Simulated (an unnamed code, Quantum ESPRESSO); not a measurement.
# Thickness dependence of 1T-CdBr2, part 6 of 7

Wanted: polarisability and band edges of 1T-CdBr2, layer by layer.

Quantum ESPRESSO 7.5; plane-wave DFT, PBE, GBRV ultrasoft pseudopotentials; geometry by the unnamed code with PAW datasets.

So far. Step 13 (Potential by pp.x, 2 layers): The slope in the vacuum is 0.100 eV/Å for an applied 0.10 V/Å, as it should be. Step 14 (Band structure, 2 layers: no field): Along this path the valence top lies at Γ and the conduction bottom at Γ.

## (16) Geometry from the unnamed code, 3 layers

Level of this step: plane-wave DFT, PBE-D3(BJ), unnamed-code PAW (unnamed code).

System of this step: 1T-CdBr2, 3 layers, AA stacking. The cell holds 9 atoms: 6 Br and 3 Cd. Its edges and angles: a = 4.070 Å, b = 4.070 Å, c = 30.107 Å, α = 90.0°, β = 90.0°, γ = 120.0°. It derives from CdBr2. Vacuum lies along c.

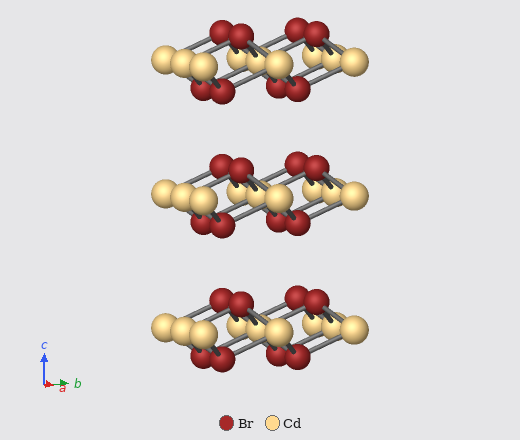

The cell of this step (bromine red, cadmium orange). 2×2×1 cells are drawn. Some periodic images of atoms are drawn too.

Input file input.yaml:

```yaml
crystal:
  lattice:
    - [4.07, 0.0, 0.0]
    - [-2.035, 3.5247233934, 0.0]
    - [0.0, 0.0, 30.1069181645]
  atoms:
    - { symbol: Br, position: [0.6666666667, 0.3333333333, 0.2823271367] }
    - { symbol: Cd, position: [0.0, 0.0, 0.3183483048] }
    - { symbol: Br, position: [0.3333333333, 0.6666666667, 0.3543694729] }
    - { symbol: Br, position: [0.6666666667, 0.3333333333, 0.4639788319] }
    - { symbol: Cd, position: [0.0, 0.0, 0.5] }
    - { symbol: Br, position: [0.3333333333, 0.6666666667, 0.5360211681] }
    - { symbol: Br, position: [0.6666666667, 0.3333333333, 0.6456305271] }
    - { symbol: Cd, position: [0.0, 0.0, 0.6816516952] }
    - { symbol: Br, position: [0.3333333333, 0.6666666667, 0.7176728633] }
kpoints:
  mp_grid: { grid: [6, 6, 1] }
hamiltonian:
  xc: pbe
  dispersion: d3bj
scf:
  occupations: { method: fermi_dirac, width: 0.05 }
  convergence: { dr2_threshold: 1.0e-08 }
efield:
  axis: 3
  dipole_correction: true
  ramp_position: 0.97
  ramp_width: 0.04
relax:
  f_tol: 0.01
  cell: { fix: [c, alpha, beta] }
output:
  write_potential: true
  write_density: true
  volumetric_format: npy
```

Run with:

```
$ dft run input.yaml --threads 4 --pin off --max-ram 8192MiB --backend cpu --events-out ev --progress --plain --runs-dir out
```

Numbers of over 12 decimals in the logs are rounded to 6 here.

What it wrote:

```text
[...]
Crystal: 9 atoms, lattice volume = 431.903 Å³
Basis set: ecut = 420 eV, 8405 PW (Γ), exchange–correlation on 60×60×432 points (8 copies of the dense FFT grid, shifted against one another)
Bands: 62, of which v1, the nominal top of the filled ones, is band 51 counted from 1 (50 counted from 0)
Symmetry: 6 space group operations
k-points: 7 of 36 (time reversal used)
[...]
SCF iter   1: F=—  HF=-41468.478269 eV  |F-HF|=—  |Δ(HF+E_count)|=         —  Δρ=6.86e-4  dr2=2.35e-3  ethr=1.77e-3  p=-0.000 e·Å  D=-1.51e-5 V/Å  ΔV_dip=0.00 eV  dr2_dipole=8.06e-10  V_vac-E_F(+/−)=5.18/5.17 eV  ⟨swp⟩=12.4  Hψ=2336  notcnv=0  defer=6
[...]
SCF iter   7: F=-41468.485824 eV  HF=-41468.485824 eV  |F-HF|=2.91e-10  |Δ(HF+E_count)|=   7.25e-8  Δρ=6.50e-7  dr2=3.53e-9  ethr=9.80e-12  p=0.000 e·Å  D=1.22e-6 V/Å  ΔV_dip=-0.00 eV  dr2_dipole=3.92e-11  V_vac-E_F(+/−)=5.10/5.10 eV  ⟨swp⟩=8.0  Hψ=3306  notcnv=0
SCF 1 converged in 7 iterations: F = -41468.485824 eV  dr2 = 3.53e-9
[...]
relax step   1: F+E_penalty+E_count = -41468.48582445 eV  Δ(F+E_penalty+E_count) = +0.000e0 eV  max|allowed force component| = 3.243e0 eV/Å  Δτ_max = 0.0000 Å  P = +8.576 GPa  Ω = 431.903 Å³  fix = [c, alpha, beta]  reactions: c +7.504 GPa  (7 SCF iters, accepted)
Crystal: 9 atoms, lattice volume = 449.797 Å³
Basis set: ecut = 420 eV, 8663 PW (Γ), exchange–correlation on 60×60×432 points (8 copies of the dense FFT grid, shifted against one another)
[...]
SCF iter   8: F=-41471.597542 eV  HF=-41471.597542 eV  |F-HF|=1.70e-9  |Δ(HF+E_count)|=   1.85e-8  Δρ=8.30e-7  dr2=3.11e-9  ethr=9.80e-12  p=0.000 e·Å  D=8.14e-9 V/Å  ΔV_dip=-0.00 eV  dr2_dipole=1.06e-13  V_vac-E_F(+/−)=5.51/5.51 eV  ⟨swp⟩=9.7  Hψ=2905  notcnv=0
SCF 2 converged in 8 iterations: F = -41471.597542 eV  dr2 = 3.11e-9
relax step   2: F+E_penalty+E_count = -41471.59754233 eV  Δ(F+E_penalty+E_count) = -3.112e0 eV  max|allowed force component| = 1.295e0 eV/Å  Δτ_max = 0.1949 Å  P = +2.569 GPa  Ω = 449.797 Å³  energy of the carried Pulay correction = -2.036e-3 eV  fix = [c, alpha, beta]  reactions: c +3.580 GPa  (8 SCF iters, accepted)
Crystal: 9 atoms, lattice volume = 441.756 Å³
Basis set: ecut = 420 eV, 8585 PW (Γ), exchange–correlation on 60×60×432 points (8 copies of the dense FFT grid, shifted against one another)
[...]
SCF iter   8: F=-41472.266681 eV  HF=-41472.266681 eV  |F-HF|=2.54e-9  |Δ(HF+E_count)|=   1.80e-8  Δρ=8.93e-7  dr2=3.80e-9  ethr=9.80e-12  p=0.000 e·Å  D=7.79e-8 V/Å  ΔV_dip=-0.00 eV  dr2_dipole=1.60e-13  V_vac-E_F(+/−)=5.61/5.61 eV  ⟨swp⟩=9.6  Hψ=2955  notcnv=0
SCF 3 converged in 8 iterations: F = -41472.266681 eV  dr2 = 3.80e-9
relax step   3: F+E_penalty+E_count = -41472.26668056 eV  Δ(F+E_penalty+E_count) = -6.691e-1 eV  max|allowed force component| = 4.558e-1 eV/Å  Δτ_max = 0.1945 Å  P = +0.875 GPa  Ω = 441.756 Å³  energy of the carried Pulay correction = -1.138e-3 eV  fix = [c, alpha, beta]  reactions: c +1.951 GPa  (8 SCF iters, accepted)
[... from here on, the SCF cycles and remarks between the steps are left out ...]
relax step   4: F+E_penalty+E_count = -41472.39215090 eV  Δ(F+E_penalty+E_count) = -1.255e-1 eV  max|allowed force component| = 1.469e-1 eV/Å  Δτ_max = 0.1945 Å  P = +0.305 GPa  Ω = 436.875 Å³  energy of the carried Pulay correction = -5.798e-4 eV  fix = [c, alpha, beta]  reactions: c +1.168 GPa  (8 SCF iters, accepted)
relax step   5: F+E_penalty+E_count = -41472.47082063 eV  Δ(F+E_penalty+E_count) = -7.867e-2 eV  max|allowed force component| = 7.319e-2 eV/Å  Δτ_max = 0.1945 Å  P = +0.096 GPa  Ω = 431.588 Å³  energy of the carried Pulay correction = +3.707e-5 eV  fix = [c, alpha, beta]  reactions: c +0.733 GPa  (8 SCF iters, accepted)
relax step   6: F+E_penalty+E_count = -41472.52639300 eV  Δ(F+E_penalty+E_count) = -5.557e-2 eV  max|allowed force component| = 6.412e-2 eV/Å  Δτ_max = 0.1956 Å  P = +0.060 GPa  Ω = 424.118 Å³  energy of the carried Pulay correction = +9.304e-4 eV  fix = [c, alpha, beta]  reactions: c +0.423 GPa  (8 SCF iters, accepted)
relax step   7: F+E_penalty+E_count = -41472.55689116 eV  Δ(F+E_penalty+E_count) = -3.050e-2 eV  max|allowed force component| = 3.065e-2 eV/Å  Δτ_max = 0.1965 Å  P = +0.065 GPa  Ω = 418.887 Å³  energy of the carried Pulay correction = +1.572e-3 eV  fix = [c, alpha, beta]  reactions: c +0.206 GPa  (8 SCF iters, accepted)
relax step   8: F+E_penalty+E_count = -41472.56333157 eV  Δ(F+E_penalty+E_count) = -6.440e-3 eV  max|allowed force component| = 7.163e-3 eV/Å  Δτ_max = 0.1253 Å  P = +0.043 GPa  Ω = 416.007 Å³  energy of the carried Pulay correction = +1.931e-3 eV  fix = [c, alpha, beta]  reactions: c +0.045 GPa  (8 SCF iters, accepted)
relax step   9: F+E_penalty+E_count = -41472.56365960 eV  Δ(F+E_penalty+E_count) = -3.280e-4 eV  max|allowed force component| = 1.037e-2 eV/Å  Δτ_max = 0.0333 Å  P = +0.014 GPa  Ω = 416.718 Å³  energy of the carried Pulay correction = +1.842e-3 eV  fix = [c, alpha, beta]  reactions: c +0.025 GPa  (6 SCF iters, accepted)
relax step  10: F+E_penalty+E_count = -41472.56370997 eV  Δ(F+E_penalty+E_count) = -5.037e-5 eV  max|allowed force component| = 9.508e-3 eV/Å  Δτ_max = 0.0157 Å  P = -0.023 GPa  Ω = 416.273 Å³  energy of the carried Pulay correction = +1.897e-3 eV  fix = [c, alpha, beta]  reactions: c -0.042 GPa  (6 SCF iters, accepted)
Basis set: ecut = 420 eV, 8225 PW (Γ), exchange–correlation on 54×54×432 points (8 copies of the dense FFT grid, shifted against one another)
[...]
SCF iter   4: F=-41472.561913 eV  HF=-41472.561913 eV  |F-HF|=3.06e-10  |Δ(HF+E_count)|=   8.61e-8  Δρ=6.50e-7  dr2=6.30e-10  ethr=9.80e-12  p=0.000 e·Å  D=2.69e-7 V/Å  ΔV_dip=-0.00 eV  dr2_dipole=4.95e-13  V_vac-E_F(+/−)=5.64/5.64 eV  ⟨swp⟩=28.4  Hψ=3436  notcnv=0
SCF 11 converged in 4 iterations: F = -41472.561913 eV  dr2 = 6.30e-10
relax step  11: F+E_penalty+E_count = -41472.56191301 eV  Δ(F+E_penalty+E_count) = +1.797e-3 eV  max|allowed force component| = 9.455e-3 eV/Å  Δτ_max = 0.0000 Å  P = -0.025 GPa  Ω = 416.273 Å³  fix = [c, alpha, beta]  reactions: c -0.044 GPa  stress off target by 1.50e-2 GPa on what of the cell is left free  SCF on the basis re-selected at this cell (its energy is not comparable with the rows above)  (4 SCF iters)
[...]
SCF converged after 4 iterations
Free energy (F): -41472.561913 eV
[...]
Internal energy: -41472.561913 eV  (E = F + TS)
E sigma→0 (E₀):  -41472.561913 eV
Fermi energy:    1.458200 eV
Dipole field:    D = -0.000000 V/Å  (p = -0.000001 e·Å, saw-weighted, corrected)
Work function:   Φ+ = 5.6395 eV   Φ− = 5.6394 eV
[...]
--- Forces (eV/Å), atoms counted from 1 ---
  atom   1  Br     0.00000000    -0.00000000     0.00803534
  atom   2  Cd     0.00000000     0.00000000     0.00219428
  atom   3  Br     0.00000000     0.00000000    -0.00945547
  atom   4  Br     0.00000000    -0.00000000     0.00933904
  atom   5  Cd     0.00000000    -0.00000000    -0.00000111
  atom   6  Br     0.00000000     0.00000000    -0.00933496
  atom   7  Br     0.00000000    -0.00000000     0.00944982
  atom   8  Cd     0.00000000    -0.00000000    -0.00219345
  atom   9  Br    -0.00000000     0.00000000    -0.00803330
  max |Σ_I F_I| component: 1.98e-7 eV/Å
--- Stress (GPa, compression-positive) ---
       -0.015037       0.000000       0.000000
        0.000000      -0.015037      -0.000000
        0.000000      -0.000000      -0.043656
  P = ⅓ Tr σ = -0.0246 GPa (-0.246 kbar)
--- Band table (eV; the first three rows and the last of 7) ---
  k-point 0: bands = [... 47 lower, -0.1261, -0.1261, -0.0929, -0.0929, 2.8720, 3.2657, 3.7321, 5.2620, ... 7 higher]
  k-point 1: bands = [... 47 lower, -0.2511, -0.2329, -0.1553, -0.1043, 3.6884, 3.8520, 4.0495, 6.0573, ... 7 higher]
  k-point 2: bands = [... 47 lower, -0.3296, -0.2703, -0.2268, -0.1503, 3.7531, 3.9567, 4.1556, 5.9079, ... 7 higher]
  k-point 6: bands = [... 47 lower, -0.5524, -0.5524, -0.3165, -0.3165, 4.0393, 4.2398, 4.4377, 6.9870, ... 7 higher]
--- Relaxed structure (10 steps of the walk, 10 accepted, 1 SCFs on fresh bases) ---
[...]
cell:  # Å, volume = 416.2735 Å³
    - [3.995682, 0, 0]
    - [-1.997841, 3.460362, 0]
    - [0, 0, 30.1069181645]
  atoms:
    - { symbol: Br, position: [0.666667, 0.333333, 0.237879] }
    - { symbol: Cd, position: [-3.79909960291924e-17, 0, 0.290593] }
    - { symbol: Br, position: [0.333333, 0.666667, 0.343094] }
    - { symbol: Br, position: [0.666667, 0.333333, 0.447523] }
    - { symbol: Cd, position: [0, 0, 0.500000] }
    - { symbol: Br, position: [0.333333, 0.666667, 0.552477] }
    - { symbol: Br, position: [0.666667, 0.333333, 0.656906] }
    - { symbol: Cd, position: [3.7991126776838724e-17, 0, 0.709407] }
    - { symbol: Br, position: [0.333333, 0.666667, 0.762121] }
```

Run time: 45 s. Hardware: 4 threads of Arm Neoverse V1, shared host; peak memory 0.96 GiB.

The steps of the relaxation:

```csv
step,energy less that of the first step (eV),largest force component (eV/Å),pressure (GPa),volume (Å³)
1,0.0000,3.2434,8.58,431.90
2,-3.1117,1.2946,2.57,449.80
3,-3.7809,0.4558,0.87,441.76
4,-3.9063,0.1469,0.31,436.88
5,-3.9850,0.0732,0.10,431.59
6,-4.0406,0.0641,0.06,424.12
7,-4.0711,0.0306,0.07,418.89
8,-4.0775,0.0072,0.04,416.01
9,-4.0778,0.0104,0.01,416.72
10,-4.0779,0.0095,-0.02,416.27
11*,-4.0761,0.0095,-0.02,416.27
```

Relaxation steps marked * repeat the geometry before them on a plane-wave basis chosen anew for their cell, so energy and pressure can jump there.

Forces are held to the 6 operations that the run works with; a distortion that breaks them can't arise in this run.

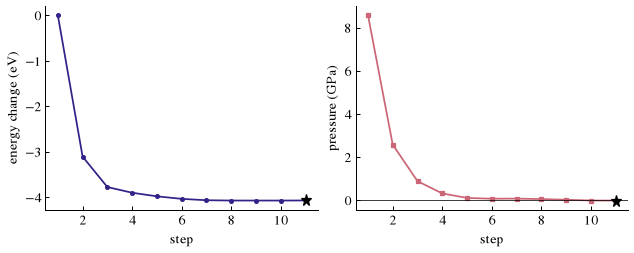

Energy and pressure along the relaxation. Stars mark steps on a basis chosen anew.

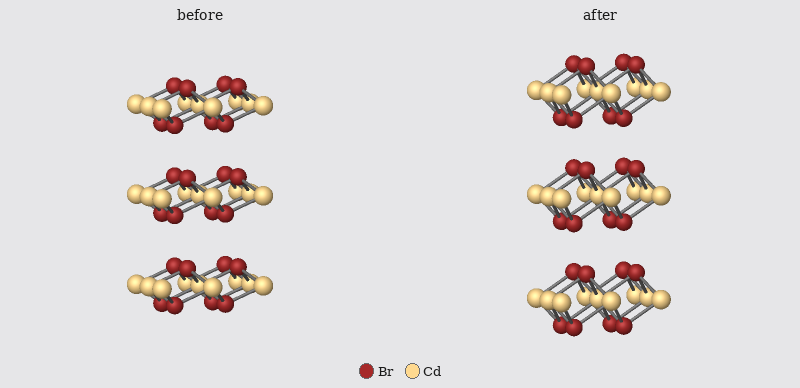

The structure before and after the relaxation, drawn at the same scale.

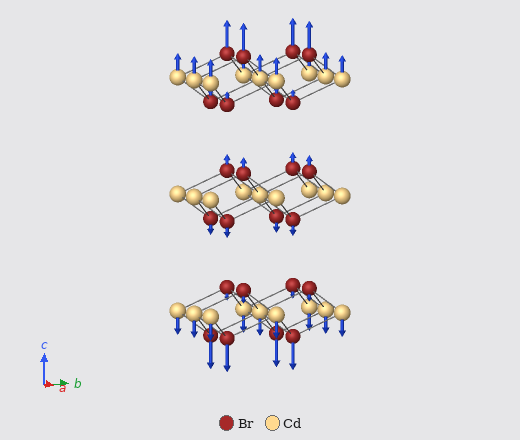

Displacements in the relaxation, scaled, measured against the changing cell; the longest in the cell stands for 1.34 Å. 2×2×1 cells are drawn. Some periodic images of atoms are drawn too.

```csv
cell as run,before,after,change
a (Å),4.070,3.996,-1.8 %
b (Å),4.070,3.996,-1.8 %
```

The atoms that moved most (Å, along periodic axes as changes of fractional coordinates times the final cell, across vacuum about the mean position):

```csv
atom,dx,dy,dz,length
Br9,0.000,0.000,1.338,1.338
Br1,0.000,0.000,-1.338,1.338
Cd8,0.000,0.000,0.836,0.836
Cd2,0.000,0.000,-0.836,0.836
Br4,0.000,0.000,-0.495,0.495
Br6,0.000,0.000,0.495,0.495
Br7,0.000,0.000,0.339,0.339
Br3,0.000,0.000,-0.339,0.339
```

Read from the output:

- free energy: -41472.5619 eV
- Fermi energy: 1.458 eV
- gap by band count: 2.965 eV
- dipole along the normal: -8.91e-7 e·Å
- vacuum level at the upper face over a Fermi level inside the gap: 5.639 eV
- vacuum level at the lower face over a Fermi level inside the gap: 5.639 eV

## (17) SCF with pw.x, 3 layers: no field

Level of this step: plane-wave DFT, PBE, GBRV ultrasoft pseudopotentials (Quantum ESPRESSO 7.5).

Input file n3.f0.in:

```
&control
  prefix = 'n3.f0'
  outdir = './out'
  pseudo_dir = './pseudo'
  calculation = 'scf'
  tprnfor = .true.
  tefield = .true.
  dipfield = .true.
/
&system
  ibrav = 0
  nat = 9
  ntyp = 2
  ecutwfc = 40
  ecutrho = 200
  occupations = 'smearing'
  smearing = 'fd'
  degauss = 0.004
  edir = 3
  emaxpos = 0.97
  eopreg = 0.04
  eamp = 0.0
  nbnd = 43
/
&electrons
  conv_thr = 1e-09
  mixing_beta = 0.4
  electron_maxstep = 120
  mixing_mode = 'plain'
/
ATOMIC_SPECIES
  Br  79.9040  br_pbe_v1.4.uspp.F.UPF
  Cd  112.4140  cd_pbe_v1.uspp.F.UPF
CELL_PARAMETERS angstrom
  3.99568190924067 -0.00000000000000 -0.00000000000000
  -1.99784095462034 3.46036203884433 -0.00000000000000
  -0.00000000000000 -0.00000000000000 30.10691816450000
ATOMIC_POSITIONS crystal
  Br  0.666666666667 0.333333333333 0.237878818412
  Cd  -0.000000000000 0.000000000000 0.290592756726
  Br  0.333333333333 0.666666666667 0.343094050512
  Br  0.666666666667 0.333333333333 0.447522653682
  Cd  -0.000000000000 0.000000000000 0.499999901901
  Br  0.333333333333 0.666666666667 0.552477145206
  Br  0.666666666667 0.333333333333 0.656906066452
  Cd  0.000000000000 -0.000000000000 0.709407338796
  Br  0.333333333333 0.666666666667 0.762121268315
K_POINTS automatic
  6 6 1 0 0 0
```

Run with:

```
$ OMP_NUM_THREADS=1 mpirun -n 4 pw.x -nk 2 -in n3.f0.in > n3.f0.out
```

What it wrote:

```text
[banner, memory and clock lines left out]
Program PWSCF v.7.5 starts
[...]
number of electrons       =        78.00
     number of Kohn-Sham states=           43
     kinetic-energy cutoff     =      40.0000  Ry
     charge density cutoff     =     200.0000  Ry
[...]
number of k points=    20  Fermi-Dirac smearing, width (Ry)=  0.0040
[...]
Dense  grid:   133745 G-vectors     FFT dimensions: (  36,  36, 270)
[...]
negative rho (up, down):  7.205E-02 0.000E+00
[...]
Starting wfcs are   51 randomized atomic wfcs
[...]
negative rho (up, down):  7.140E-02 0.000E+00
[...]
estimated scf accuracy    <       0.09385993 Ry
[...]
negative rho (up, down):  7.169E-02 0.000E+00
[...]
estimated scf accuracy    <       0.01563655 Ry
[...]
negative rho (up, down):  7.199E-02 0.000E+00
[...]
estimated scf accuracy    <       0.00380059 Ry
[...]
negative rho (up, down):  7.211E-02 0.000E+00
[...]
estimated scf accuracy    <       0.00042995 Ry
[...]
negative rho (up, down):  7.216E-02 0.000E+00
[...]
estimated scf accuracy    <       0.00005653 Ry
[...]
negative rho (up, down):  7.222E-02 0.000E+00
[...]
estimated scf accuracy    <       0.00000769 Ry
[...]
negative rho (up, down):  7.224E-02 0.000E+00
[...]
estimated scf accuracy    <       0.00000062 Ry
[...]
negative rho (up, down):  7.225E-02 0.000E+00
[...]
estimated scf accuracy    <       0.00000003 Ry
[...]
negative rho (up, down):  7.225E-02 0.000E+00
[...]
estimated scf accuracy    <          7.6E-09 Ry
[...]
negative rho (up, down):  7.225E-02 0.000E+00
[...]
Total length         54.6181 bohr
[...]
estimated scf accuracy    <          2.2E-09 Ry
[...]
negative rho (up, down):  7.226E-02 0.000E+00
[...]
Computed dipole along edir(3) :
        Dipole               -0.0001 Ry au,         -0.0002 Debye
        Dipole field         -0.0000 Ry au,
        Potential amp.        0.0000 Ry
        Total length         54.6181 bohr
[...]
the Fermi energy is     0.9029 ev
!    total energy              =    -625.82564928 Ry
     estimated scf accuracy    <          2.9E-10 Ry
     smearing contrib. (-TS)   =      -0.00000000 Ry
     internal energy E=F+TS    =    -625.82564928 Ry
[...]
one-electron contribution =   -2407.97683268 Ry
     hartree contribution      =    1242.69461625 Ry
     xc contribution           =    -275.10077255 Ry
     ewald contribution        =     814.55733970 Ry
     electric field correction =       0.00000000 Ry
     convergence has been achieved in  11 iterations
     negative rho (up, down):  7.226E-02 0.000E+00
[...]
Total force =     0.005939     Total SCF correction =     0.000049
[...]
```

Read from the output:

```
free energy                          : -8514.7917 eV
Fermi energy                         : 0.9029 eV
dipole along the normal              : -4.16e-5 e·Å
valence top, on the run's zero       : -0.5525 eV
conduction bottom, on the run's zero : 2.393 eV
gap by band count                    : 2.945 eV
```

## (18) Electrostatic potential, 3 layers

Input file n3.f0.pot.in:

```
&inputpp
  prefix = 'n3.f0'
  outdir = './out'
  filplot = 'n3.f0.pot.dat'
  plot_num = 11
/
```

Run with:

```
$ OMP_NUM_THREADS=1 mpirun -n 4 pp.x -in n3.f0.pot.in > n3.f0.pot.out
```

Numbers from this step:

| Item | Value |
| --- | --- |
| slope of the potential above | 1.11e-7 eV/Å |
| upper vacuum line continued to the top atoms, over the valence top | 7.182 eV |
| slope of the potential below | -2.04e-5 eV/Å |
| lower vacuum line continued to the bottom atoms, over the valence top | 7.182 eV |
| vacuum level at the upper face over the valence top of the mesh | 7.182 eV |
| vacuum level at the lower face over the valence top of the mesh | 7.182 eV |

## (19) Self-consistent run, 3 layers: field 0.1 V/Å

n3.f1.in is the input of step 17 with these lines changed:

```diff
@@ -1,3 +1,3 @@
 &control
-  prefix = 'n3.f0'
+  prefix = 'n3.f1'
   outdir = './out'
@@ -21,3 +21,3 @@
   eopreg = 0.04
-  eamp = 0.0
+  eamp = 0.00194469
   nbnd = 43
@@ -29,2 +29,3 @@
   mixing_mode = 'plain'
+  startingpot = 'file'
 /
```

Run with:

```
$ cp -r out/n3.f0.save out/n3.f1.save
$ OMP_NUM_THREADS=1 mpirun -n 4 pw.x -nk 2 -in n3.f1.in > n3.f1.out
```

What it wrote:

```text
[banner, memory and clock lines left out]
Program PWSCF v.7.5 starts
[...]
number of electrons       =        78.00
     number of Kohn-Sham states=           43
     kinetic-energy cutoff     =      40.0000  Ry
     charge density cutoff     =     200.0000  Ry
[...]
number of k points=    20  Fermi-Dirac smearing, width (Ry)=  0.0040
[...]
Dense  grid:   133745 G-vectors     FFT dimensions: (  36,  36, 270)
[...]
The initial density is read from file :
[...]
negative rho (up, down):  7.226E-02 0.000E+00
[...]
Starting wfcs are   51 randomized atomic wfcs
[...]
negative rho (up, down):  7.221E-02 0.000E+00
[...]
estimated scf accuracy    <       0.00793035 Ry
[...]
negative rho (up, down):  7.219E-02 0.000E+00
[...]
estimated scf accuracy    <       0.00924046 Ry
[...]
negative rho (up, down):  7.217E-02 0.000E+00
[...]
estimated scf accuracy    <       0.00001419 Ry
[...]
negative rho (up, down):  7.220E-02 0.000E+00
[...]
estimated scf accuracy    <       0.00000362 Ry
[...]
negative rho (up, down):  7.222E-02 0.000E+00
[...]
estimated scf accuracy    <       0.00000062 Ry
[...]
negative rho (up, down):  7.224E-02 0.000E+00
[...]
estimated scf accuracy    <       0.00000007 Ry
[...]
negative rho (up, down):  7.225E-02 0.000E+00
[...]
estimated scf accuracy    <       0.00000001 Ry
[...]
negative rho (up, down):  7.225E-02 0.000E+00
[...]
estimated scf accuracy    <          1.9E-09 Ry
[...]
negative rho (up, down):  7.226E-02 0.000E+00
[...]
Computed dipole along edir(3) :
        Dipole                0.2002 Ry au,          0.5088 Debye
        Dipole field          0.0009 Ry au,
        E field amplitude [Ha a.u.]:  1.9447E-03
        Potential amp.        0.1146 Ry
        Total length         54.6181 bohr
[...]
the Fermi energy is     0.8473 ev
!    total energy              =    -625.82603849 Ry
     estimated scf accuracy    <          4.7E-10 Ry
     smearing contrib. (-TS)   =      -0.00000000 Ry
     internal energy E=F+TS    =    -625.82603849 Ry
[...]
one-electron contribution =   -2407.97626798 Ry
     hartree contribution      =    1242.69417402 Ry
     xc contribution           =    -275.10068490 Ry
     ewald contribution        =     814.55733970 Ry
     electric field correction =      -0.00059934 Ry
     convergence has been achieved in   9 iterations
     negative rho (up, down):  7.226E-02 0.000E+00
[...]
Total force =     0.006963     Total SCF correction =     0.000086
[...]
```

Read from the output:

| Item | Value |
| --- | --- |
| free energy | -8514.7970 eV |
| Fermi energy | 0.8473 eV |
| dipole along the normal | 0.1059 e·Å |
| valence top, on the run's zero | -0.3936 eV |
| conduction bottom, on the run's zero | 2.370 eV |
| gap by band count | 2.763 eV |

## (20) Potential by pp.x, 3 layers

Input file n3.f1.pot.in:

```
&inputpp
  prefix = 'n3.f1'
  outdir = './out'
  filplot = 'n3.f1.pot.dat'
  plot_num = 11
/
```

Run with:

```
$ OMP_NUM_THREADS=1 mpirun -n 4 pp.x -in n3.f1.pot.in > n3.f1.pot.out
```

This step gave:

| Property | Result |
| --- | --- |
| slope of the potential above | 0.09999 eV/Å |
| upper vacuum line continued to the top atoms, over the valence top | 7.136 eV |
| slope of the potential below | 0.09998 eV/Å |
| lower vacuum line continued to the bottom atoms, over the valence top | 6.944 eV |

The slope in the vacuum is 0.100 eV/Å for an applied 0.10 V/Å, as it should be.

(Continued in part 7 of 7.)

[Logs are printed without paths, hosts, clocks, repeated set-up lines and the standing remarks that a program may print on its own settings, such as how far it seeks lower states.]

[Hosts, paths, dates, database ids (printed as entryN), source tags and the programs' standing remarks are cut or masked in the printed files.]

[Maps of the electrostatic potential energy from the unnamed code leave out the sawtooth potential of an applied field or a dipole correction, so their vacuum need not be flat; planar profiles and work functions include it.]
